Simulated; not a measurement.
# Charge state +3 of Si_i (6-fold void) in SiC (F-43m), part 2 of 2

One charge state (+3) of a self-interstitial in SiC (F-43m), run in a cell of 54 host atoms with 1 Si put in.

Plane-wave PAW DFT, r2SCAN; relaxation and single points of a defect supercell at fixed charge in a uniform background.

So far: Starting point; Relaxation, r2SCAN.

### Step 2. Relaxation, r2SCAN (continued)

Level of this step: plane-wave PAW DFT, r2SCAN; relaxation of all atoms of a defect supercell at fixed charge in a uniform background; PAW set soft_1.

Relaxation path:

```
step  energy less that of the first step (eV)  largest force component (eV/Å)
   1                                   0.0000                         17.6617
   2                                  -7.9959                          6.3644
   3                                  -9.9849                          1.3314
   4                                 -10.4888                          1.3463
   5                                 -11.0000                          1.4560
   6                                 -11.6028                          1.0946
   7                                 -12.0558                          0.2617
   8                                 -12.0677                          0.1331
   9                                 -12.0696                          0.0341
  10                                 -12.0698                          0.0154
```

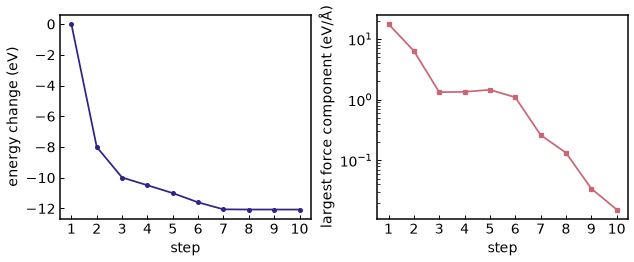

Energy and largest force along the relaxation.

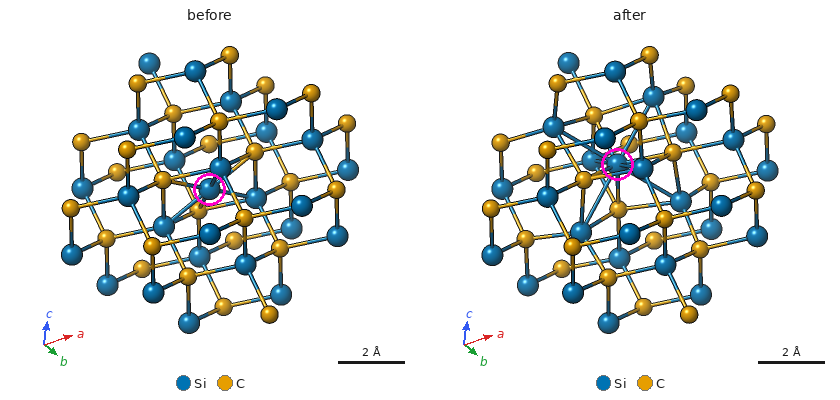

Before and after: the atoms that start within 5 Å of the centre. Si55, which moves most, is ringed if it is among them.

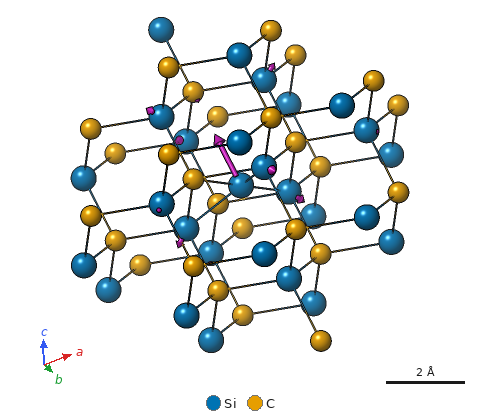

Displacements in the relaxation from the typed sites near the centre, exaggerated, the mean shift taken out; the longest in the cell stands for 0.93 Å.

The atoms that moved most (Å, from the sites as typed, ahead of the random displacement, the mean shift of all atoms taken out):

```
atom      dx      dy      dz  length
Si55   0.535   0.535  -0.533   0.926
Si11  -0.004  -0.208   0.016   0.208
Si23  -0.208  -0.004   0.016   0.208
Si29  -0.010  -0.010   0.202   0.202
 Si1  -0.004  -0.004  -0.188   0.188
Si19  -0.010   0.182   0.010   0.182
 Si7   0.182  -0.010   0.010   0.182
  C2  -0.039  -0.039   0.040   0.068
```

The largest force component ends at 0.0154 eV/Å, within the tolerance of 0.02 eV/Å. The energy fell by 12.07 eV, counted from the randomly displaced start.

Neighbours of Si55 at the end:

```
atom  distance (Å)
  C6         1.832
 C24         1.835
 C12         1.835
  C2         1.836
Si29         2.368
 Si7         2.369
Si19         2.369
Si23         2.377
Si11         2.377
 Si1         2.378
```

Among the atoms that came to bonding distance: Si1–Si55 2.38 Å (from 2.83); C2–Si55 1.84 Å (from 2.83); Si7–Si55 2.37 Å (from 2.83).

### Step 3. Single point

This run also reports how far each state near the gap is spread, and the spin density at the nuclei.

Input file qp3_M1.point/input.yaml:

```yaml
crystal:
  checkpoint: "../qp3_M1.relax.run"
  host: checkpoint
total_charge: 3
basis:
  ecutwfc: 500
  xc_grid: 2
hamiltonian:
  xc: r2scan
  pseudopotentials: { kind: paw, paw: { folder: soft_1 } }
kpoints:
  mp_grid: { grid: [2, 2, 2], shift: [0.5, 0.5, 0.5] }
magnetization:
  spin_polarized: true
  initial_magnetization: 1
  spin_locking: { lock_magnetization: hard }
scf:
  occupations: { method: fixed }
  max_iter: 80
output:
  forces: true
  eigenvalues: true
  charged_corrections:
    epsilon: 7.06
    static_epsilon: 10.43
    defect_position: [0.208333, 0.208333, 0.708333]
  eigenstates: { localisation: true }
  populations: true
  efg: {}
  band_densities: [{ bands: [v1, v1] }, { bands: [c1, c1] }]
  write_density: true
  write_potential: true
  volumetric_format: npy
  elf: true
checkpoint:
  read: "../qp3_M1.relax.run"
  write: "../qp3_M1.point.run"
  compress: false
  write_wavefunctions: false
  write_every: 100000
```

Command:

```sh
dft run input.yaml --threads 4 --pin off --max-ram 7536MiB --backend cpu --events-out ev --progress --plain --runs-dir out
```

Numbers of over 12 decimals in the logs are rounded to 6 here.

Output:

```text
[...]
Warning: at least one further symmetry operation maps every atom of the structure, as the run holds it, onto an atom to within 2.96e-5 (fractional), and is not used: no operation is sought that the atoms, as the run holds them, miss by more than 2.00e-5, [...]
[...]
crystal.checkpoint: the structure is that of <dir>, a `relax` run, at its step 10: its result, under r2scan at a charge of 3 e; 55 atoms read, 0 with a starting moment; crystal.structure_sha256 for this input is
[...]
Crystal: 55 atoms, lattice volume = 558.142 Å³
Basis set: ecut = 500 eV, 14163 PW (Γ), exchange–correlation on 144×144×144 points (8 copies of the dense FFT grid, shifted against one another)
Bands: 164, of which v1, the nominal top of the filled ones, is band 109 counted from 1 (108 counted from 0)
Symmetry: 1 space group operations
[...]
k-points: 4 of 8 (time reversal used)
[...]
Stability of the state it starts from, as read at its close in the collinear treatment: not read, because the mixer in use, unlike msr1, does not test its closes by its own steps (another_mixer); its run was given moments
Starting moments: Σ|m| = 1 μB on 55 of 55 sites; this step starts from the density that it was given
[...]
SCF iter   1: F=—  HF=-24731.130891 eV  |F-HF|=—  |Δ(HF+E_count)|=         —  Δρ=3.31e-7 (↑3.29e-7 ↓3.31e-7)  dr2=1.75e-9  dr2_τ=8.67e-12  dr2_m=9.54e-13  M=1.000 μB ∫|m|=1.050 μB  β_m=1.20  ethr=2.59e-12  ⟨swp⟩=3.5  Hψ=3068  notcnv=0
[...]
SCF iter   2: F=-24731.130891 eV  HF=-24731.130891 eV  |F-HF|=5.02e-10  |Δ(HF+E_count)|=  3.35e-10  Δρ=2.48e-7 (↑2.47e-7 ↓2.48e-7)  dr2=9.94e-10  dr2_τ=4.83e-12  dr2_m=6.03e-14  M=1.000 μB ∫|m|=1.050 μB  ethr=1.00e-12  ⟨swp⟩=6.0  Hψ=5464  notcnv=0
SCF 1 converged in 2 iterations: F = -24731.130891 eV  dr2 = 9.94e-10
[...]
this state was not tested for a lower state beside it, because the mixer in use, unlike msr1, does not test its closes by its own steps (another_mixer; see scf.mixing.algorithm and scf.lower_state_search)
SCF converged after 2 iterations
Magnetization: 1.0000 μB (109.0000 up, 108.0000 down)
Absolute magnetization: 1.0545 μB (∫|ρ↑−ρ↓|, with the PAW one-centre terms)
[...]
Per-site moments (μB) at R_I (Å): [(0.00670349, 0.747180), (0.00407025, 0.757433), (0.00926873, 0.773217), [... 52 left out ...]
Free energy (F): -24731.130891 eV
[...]
Internal energy: -24731.130891 eV  (E = F + TS)
E sigma→0 (E₀):  -24731.130891 eV
Fermi energy:    11.797183 (↑ 11.949268, ↓ 9.518628) eV
[...]
--- Forces (eV/Å), atoms counted from 1 ---
  atom   1  Si    -0.00114902     0.00506468     0.00057965
  atom   2  C      0.00489005     0.00456395    -0.00287277
  [... 3 atoms left out ...]
  atom   6  C     -0.00803697    -0.00868102    -0.00329829
  [... 4 atoms left out ...]
  atom  11  Si    -0.00178190    -0.01410858     0.00339856
  atom  12  C      0.00327475    -0.00709455     0.00885280
  [... 10 atoms left out ...]
  atom  23  Si    -0.01528959    -0.00247849     0.00342780
  atom  24  C     -0.00820158     0.00299798     0.01016147
  [... 2 atoms left out ...]
  atom  27  Si    -0.00416097    -0.00461465    -0.00852271
  atom  28  C      0.01308742     0.01264655     0.00380235
  atom  29  Si     0.00512890     0.00393850     0.01359570
  [... 25 atoms left out ...]
  atom  55  Si     0.01459988     0.01367636    -0.01511515
  max |Σ_I F_I| component: 6.94e-3 eV/Å
--- PAW observables at the nuclei: V_zz in 10²¹ V/m², potentials from the cell's mean, atoms counted from 1 ---
  [... 2 lines on atoms farther from the defect left out ...]
  atom   2  C  V_zz =    +0.132403   η = 0.0876   by run symmetry: allowed
            electrostatic potential = -417.503552 V   contact ρ = 865.984781 e/Å³   contact ρ_s (e/Å³): all electrons +0.303090, valence +0.282024
  [... 6 lines on atoms farther from the defect left out ...]
  atom   6  C  V_zz =    +0.129501   η = 0.0424   by run symmetry: allowed
[...]
atom  11  Si V_zz =    -6.448574   η = 0.5259   by run symmetry: allowed
[...]
atom  12  C  V_zz =    +0.128003   η = 0.1110   by run symmetry: allowed
[...]
atom  23  Si V_zz =    -6.447392   η = 0.5259   by run symmetry: allowed
[...]
atom  24  C  V_zz =    +0.127727   η = 0.1163   by run symmetry: allowed
[...]
atom  27  Si V_zz =    -0.650986   η = 0.0336   by run symmetry: allowed
[...]
atom  28  C  V_zz =    +0.265807   η = 0.6965   by run symmetry: allowed
[...]
atom  29  Si V_zz =    -6.384918   η = 0.5643   by run symmetry: allowed
[...]
atom  55  Si V_zz =    -0.405276   η = 0.0389   by run symmetry: allowed
[...]
--- Charged-cell corrections in eV (Makov–Payne, q = +3.000 e, ε = 7.060 of the electrons, 10.430 with the ions) ---
[...]
E_corr1          = +3.219717  (monopole, q²α_M/2εL)
  F Makov-Payne    = n/a  (the rows are of the electrons' constant alone; dft place-levels tells what screens the charge)
[...]
--- Band table (eV; the first three rows and the last of 8) ---
[...]
[... further k-points left out ...]
--- Löwdin populations: 55 sites ---
  site symbol       q [e]    m [muB]
     0     Si      2.8847     0.0363
     1      C      4.9195     0.0149
  [... 3 atoms left out ...]
     5      C      4.9270     0.0232
  [... 4 atoms left out ...]
    10     Si      2.8848     0.0362
    11      C      4.9192     0.0148
  [... 10 atoms left out ...]
    22     Si      2.8848     0.0363
    23      C      4.9193     0.0148
  [... 2 atoms left out ...]
    26     Si      2.8920     0.0157
    27      C      4.9547     0.0064
    28     Si      2.8804     0.0277
  [... 25 atoms left out ...]
    54     Si      2.7812     0.0709
  spilling = 0.011355 (of n_electrons = 217.000000)
--- Band densities, each state counted as filled ---
  window                                       electrons  max residual (eV)  cut levels
  bands: [v1, v1]                    1.000000 + 1.000000             7.1e-6           0
  bands: [c1, c1]                    1.000000 + 1.000000             4.6e-5           0
```

It took 22 s on 4 threads of Intel Xeon Gold 6455B (Sapphire Rapids), shared host; peak memory 2.8 GiB.

From eigenstates.tsv, first k-point; energies on the run's zero. The participation number counts the atoms that a state is spread over, of 55; bands count from 0.

```
spin  band  energy (eV)  occupation  participation  largest share on  share
down   102        8.818        1.00           35.6                C4   0.04
down   103        8.913        1.00           28.0               C52   0.09
down   104        8.974        1.00           37.3               C52   0.06
down   105        8.974        1.00           37.3               C52   0.06
down   106        9.518        1.00           31.7               C50   0.07
down   107        9.519        1.00           31.7               C46   0.07
down   108       12.156        0.00           32.7              Si55   0.08
down   109       12.249        0.00           43.6              Si55   0.05
down   110       12.251        0.00           43.7              Si55   0.05
down   111       12.781        0.00           35.6              Si55   0.08
down   112       13.058        0.00           43.6               Si3   0.04
  up   103        8.897        1.00           27.8               C52   0.10
  up   104        8.967        1.00           37.4               C52   0.06
  up   105        8.967        1.00           37.4               C52   0.06
  up   106        9.510        1.00           31.7               C50   0.07
  up   107        9.510        1.00           31.6               C46   0.07
  up   108       11.949        1.00           30.9              Si55   0.08
  up   109       12.142        0.00           43.0              Si55   0.05
  up   110       12.144        0.00           43.1              Si55   0.05
  up   111       12.670        0.00           35.1              Si55   0.08
  up   112       12.959        0.00           43.0               Si3   0.05
  up   113       12.960        0.00           43.0              Si41   0.04
```

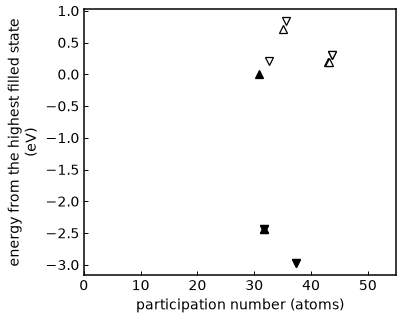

States next to the filling edge at the first k-point: energy against spread. Filled marks are occupied, open marks empty; triangles up and down are the spins.

Valence electrons by atom (Löwdin), nearest atoms first, with the excess over far atoms of the same element, which can also hold differences between inequivalent host sites (the log counts sites from 0):

```
atom  distance from the centre (Å)  electrons  excess
Si55                          0.93      2.781  -0.123
  C6                          1.76      4.927  -0.023
 C24                          1.76      4.919  -0.030
 C12                          1.76      4.919  -0.030
Si29                          1.98      2.880  -0.024
Si23                          1.99      2.885  -0.019
Si11                          1.99      2.885  -0.019
  C2                          2.76      4.919  -0.030
```

The atoms' spheres hold 0.18 of the 1 μB, none over 0.02 μB.

Isotropic hyperfine couplings from the contact spin densities (Fermi contact term with core polarisation, no dipolar part), the largest:

```
atom  isotope  distance from the centre (Å)  contact spin density (e/Å³)  A (MHz)
Si55     29Si                          0.93                        0.838   -110.4
  C6      13C                          1.76                        0.343     57.2
  C2      13C                          2.76                        0.303     50.5
 C12      13C                          1.76                        0.302     50.2
 C24      13C                          1.76                        0.301     50.2
 Si3     29Si                          4.75                        0.255    -33.6
Si41     29Si                          3.62                        0.255    -33.5
Si17     29Si                          3.62                        0.254    -33.5
 C32      13C                          4.20                        0.139     23.1
 C28      13C                          2.87                        0.139     23.1
```

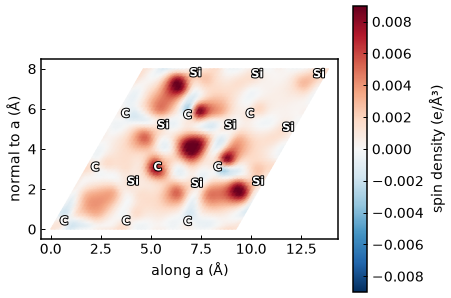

Spin density in the ab plane at fractional z = 0.708, through the centre, with atoms of Si and C within 0.45 Å of it.

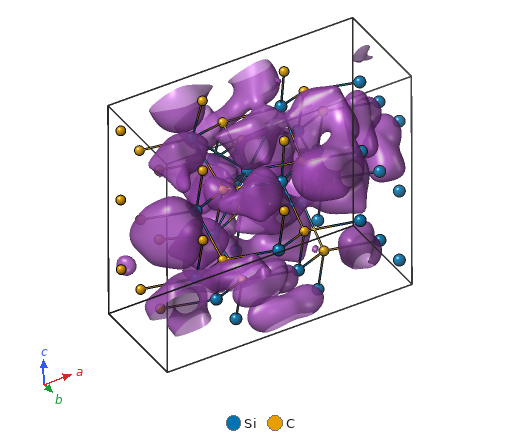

Surface of spin density = 0.0037 e/Å³, which holds about 50 % of the integral of its size. Bonds to atoms that aren't drawn are left out.

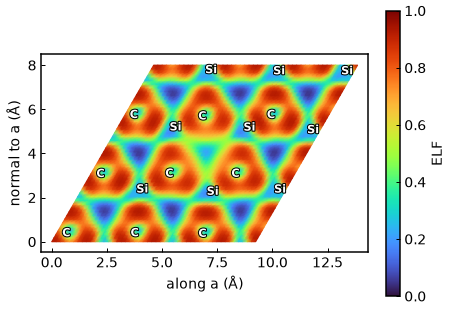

ELF in the ab plane at fractional z = 0.708, through the centre, with atoms of Si and C within 0.45 Å of it. It is the smooth field of the valence electrons, not physical close to the nuclei.

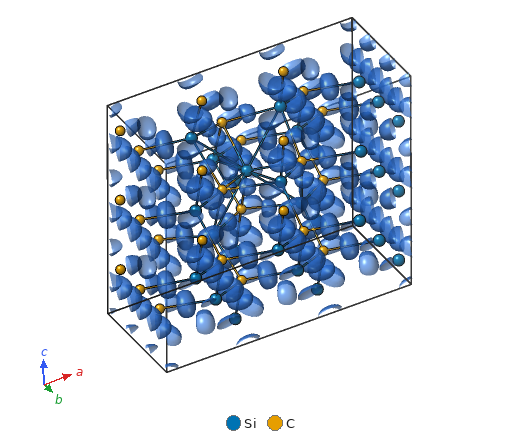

Surface of ELF = 0.85. Bonds to atoms that aren't drawn are left out.

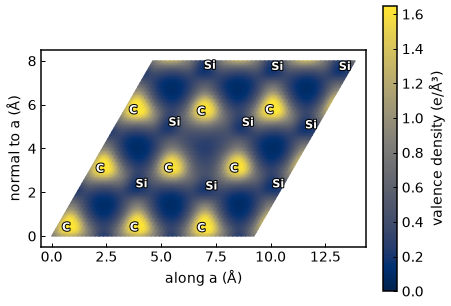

Valence density in the ab plane at fractional z = 0.708, through the centre, with atoms of Si and C within 0.45 Å of it. It is the smooth field of the valence electrons, not physical close to the nuclei.

### Step 4. Summary of results

```
charge                                                                 : +3
total moment                                                           : 1.00 μB, locked in the input
energy gained in the first finished relaxation of this state as set up : 12.07 eV, from the start as set up
largest displacement from the places given at the start                : 0.93 Å
neighbours of Si55                                                     : C 1.83, C 1.84, C 1.84, C 1.84, Si 2.37, Si 2.37, Si 2.37, Si 2.38, Si 2.38, Si 2.38 Å
states at the filling edge                                             : highest filled above lowest empty
```

What this shows: At charge +3 the cell relaxes by 12.07 eV from its start (a figure that depends in part on that start) in its first finished relaxation; after the last one (r2SCAN) atoms stand up to 0.93 Å from the places given at the start. The energy fell by 12.070 eV from the randomly displaced start; against the sites as typed, Si55 ends farthest off, by 0.93 Å, once the mean shift is taken out. Si55 ends 0.93 Å from where it was put, so the defect's name tells the start alone. Under r2SCAN at a 2×2×2 shifted mesh, the highest filled level lies above the lowest empty one, over k-points or spin channels, which fixed occupations don't describe. Under r2SCAN the spin or a carrier reads as spread out; as far as it is, those hyperfine couplings shrink as the cell grows and aren't those of a centre alone. Keep in mind: r2SCAN makes the gap too small and tends to spread out bound carriers.

[Logs are printed without paths, hosts, clocks, repeated set-up lines and the standing remarks that a program may print on its own settings, such as how far it seeks lower states.]

[Hosts, paths, dates, database ids (printed as entryN), source tags and the programs' standing remarks are cut or masked in the printed files.]

[A defect's name tells the site on which it was built; relaxed atoms can leave that site.]

[For some hosts the program warned that the k-mesh of the response run may be too coarse for force constants and the static dielectric constant; such warnings are not shown here.]
